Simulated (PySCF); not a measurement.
## Excited-state calculation, with input and output: C$_{5}$H$_{11}$AlS

C$_{5}$H$_{11}$AlS, SMILES C[S][Al]1[CH2]CC[CH2]1, computed with TDA HF/ANO-RCC-VDZP, vertical, gas phase, core orbitals frozen in the response (PySCF 2.14.0).

The geometry comes from this level: GFN2-xTB. It belongs to a series of runs on one base structure; here: HF/ANO-RCC-VDZP; 25 states, TDA; aux def2-qzvpp-jkfit.

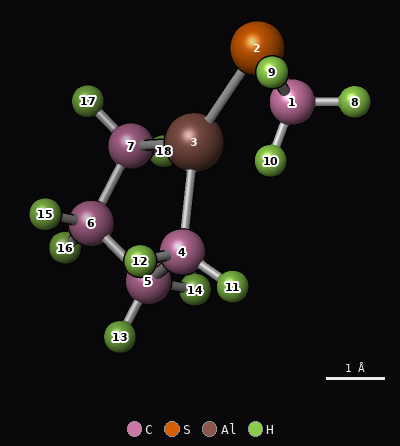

*The structure (ball-and-stick view, seen at a tilt; atoms are numbered from 1 in the order of the input). Sticks mark near contacts.*

Input file
```
{"job": {"kind": "uv", "xc": "HF", "basis": "ANO-RCC-VDZP", "nstates": 25, "ntriplets": 2, "tda": true, "scf": {"aux": "def2-qzvpp-jkfit"}}, "charge": 0, "multiplicity": 1}
C      3.330303    -0.571779    -0.635753
S      2.767829     1.011871     0.112478
Al     0.605228     0.594091     0.147765
C     -0.379728    -1.023602    -0.485165
C     -1.789286    -0.408208    -0.411596
C     -1.948495     0.466211     0.840509
C     -0.944528     1.635522     0.830364
H      3.810720    -0.344378    -1.582091
H      4.047429    -1.023314     0.042518
H      2.484998    -1.242520    -0.792858
H     -0.207216    -1.428779    -1.487924
H     -0.328281    -1.882383     0.197759
H     -2.560562    -1.184137    -0.415383
H     -1.952948     0.222180    -1.290272
H     -1.766359    -0.160824     1.718295
H     -2.978652     0.828792     0.902861
H     -0.893972     2.101604     1.819593
H     -1.305239     2.415970     0.148069
```

The first line tells a small driver script what to run in PySCF; the rest is the geometry in Å.

Run on 1 CPU thread, shared host.

Run as:
```bash
OMP_NUM_THREADS=1 python <driver script> task.json out
```

The program's output
```
final grid: 138768 points
cycle   1  E = -834.8460721293  dE =  1.159e+00  |g| = 4.395e-01  |ddm| = 5.569e+00
cycle   2  E = -834.9189890866  dE = -7.292e-02  |g| = 1.642e-01  |ddm| = 7.778e-01
cycle   3  E = -834.9275895375  dE = -8.600e-03  |g| = 5.978e-02  |ddm| = 2.451e-01
cycle   4  E = -834.9290669786  dE = -1.477e-03  |g| = 8.386e-03  |ddm| = 1.043e-01
cycle   5  E = -834.9291085837  dE = -4.161e-05  |g| = 3.003e-03  |ddm| = 1.821e-02
cycle   6  E = -834.9291147799  dE = -6.196e-06  |g| = 8.650e-04  |ddm| = 7.657e-03
cycle   7  E = -834.9291154296  dE = -6.497e-07  |g| = 2.405e-04  |ddm| = 2.636e-03
cycle   8  E = -834.9291154795  dE = -4.986e-08  |g| = 6.262e-05  |ddm| = 7.423e-04
cycle   9  E = -834.9291154823  dE = -2.878e-09  |g| = 2.382e-05  |ddm| = 1.728e-04
cycle  10  E = -834.9291154827  dE = -3.411e-10  |g| = 7.126e-06  |ddm| = 6.001e-05
converged SCF energy = -834.9291154827

Static polarisability (au): isotropic 92.138, principal 70.266 91.129 115.019

Singlet excitations
state   eV       nm        f      main configurations
  1   6.3814    194.3   0.00168   H-1->L+1 0.43, H->L+7 0.14, H->L 0.12
  2   6.4745    191.5   0.00161   H-1->L+1 0.38, H->L 0.17, H->L+7 0.15
  3   6.9821    177.6   0.00917   H-2->L+1 0.61
  4   7.0208    176.6   0.05888   H->L+1 0.67
  5   7.3539    168.6   0.06656   H-1->L 0.54, H-1->L+2 0.10
  6   7.4368    166.7   0.04315   H->L 0.21, H->L+3 0.20, H-2->L+1 0.16
  7   7.8399    158.1   0.32768   H-2->L 0.44, H-1->L+2 0.15, H-2->L+7 0.09
  8   8.0139    154.7   0.07147   H-2->L+2 0.21, H-1->L+3 0.18, H-2->L+5 0.12
  9   8.5012    145.8   0.02834   H-1->L+2 0.41, H-1->L+5 0.17, H-1->L+3 0.10
 10   8.5939    144.3   0.00256   H->L+7 0.31, H->L+2 0.17, H->L+5 0.15
 11   8.6302    143.7   0.18415   H-1->L+3 0.34, H-2->L+3 0.14, H-2->L 0.10
 12   8.7914    141.0   0.01445   H-1->L+4 0.69, H-1->L+1 0.10
 13   9.1367    135.7   0.59872   H-2->L+2 0.17, H-1->L+5 0.11, H-1->L+2 0.10
 14   9.4337    131.4   0.00357   H->L+2 0.33, H->L 0.28, H->L+3 0.13
 15   9.4871    130.7   0.02918   H-3->L+1 0.70
 16   9.5958    129.2   0.14452   H->L+6 0.18, H-2->L+4 0.12, H->L+4 0.10
 17   9.6055    129.1   0.06190   H-2->L+4 0.23, H->L+6 0.14
 18   9.6871    128.0   0.02757   H->L+6 0.13, H-2->L+2 0.11, H-1->L+8 0.09
 19   9.7351    127.4   0.01679   H-3->L 0.15, H-1->L+8 0.14, H-2->L+3 0.10
 20   9.8212    126.2   0.02954   H-4->L 0.31, H-4->L+2 0.22
 21   9.9338    124.8   0.02391   H->L+3 0.26, H->L+5 0.24, H->L+2 0.14
 22   9.9687    124.4   0.43133   H-2->L+5 0.17, H-2->L+7 0.16, H-3->L+2 0.09
 23   9.9949    124.0   0.03496   H-4->L+1 0.67
 24  10.0595    123.3   0.00940   H-5->L+1 0.70
 25  10.1300    122.4   0.08444   H-3->L 0.19, H-5->L+2 0.13

Triplet excitations (Tamm-Dancoff, eV): 5.6883 5.7251
```

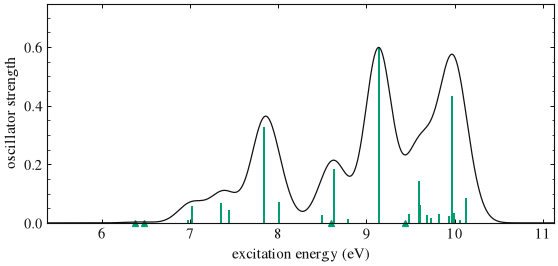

*Computed excitations as sticks (degenerate states added up, dark ones marked on the axis), with a Gaussian envelope of 0.35 eV full width at half maximum, scaled to the tallest.*

Of the 25 states the lowest lies at 6.38 eV (f = 0.002); the strongest line is at 9.14 eV, or 136 nm (f = 0.599).

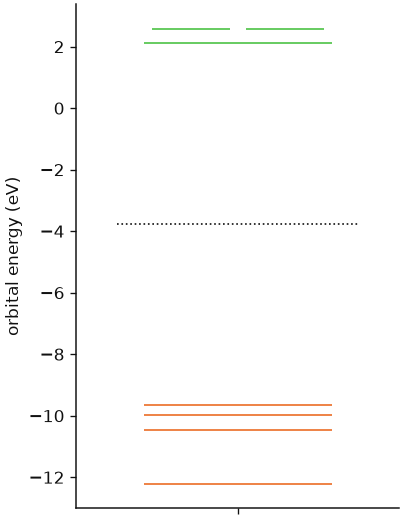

*Orbital energies near the frontier; the dotted line parts filled from empty levels, and levels within 0.02 eV of each other stand side by side.*

Highest filled −9.66 eV, lowest empty 2.12 eV, 11.78 eV apart.

Results in brief

```csv
quantity,value
outcome,converged
total energy,−834.929115 hartree
HOMO,−9.66 eV
LUMO,2.12 eV
dipole moment,1.63 D
mean polarisability,92.14 a.u.
lowest singlet excitation,6.38 eV
wall time,5.9 s
peak memory,0.74 GiB
```

Remarks

Settings noted for this run: HF/ANO-RCC-VDZP; 25 states, TDA; aux def2-qzvpp-jkfit.

Hardware: one thread of AMD EPYC 9R45. The machine was shared with other jobs.
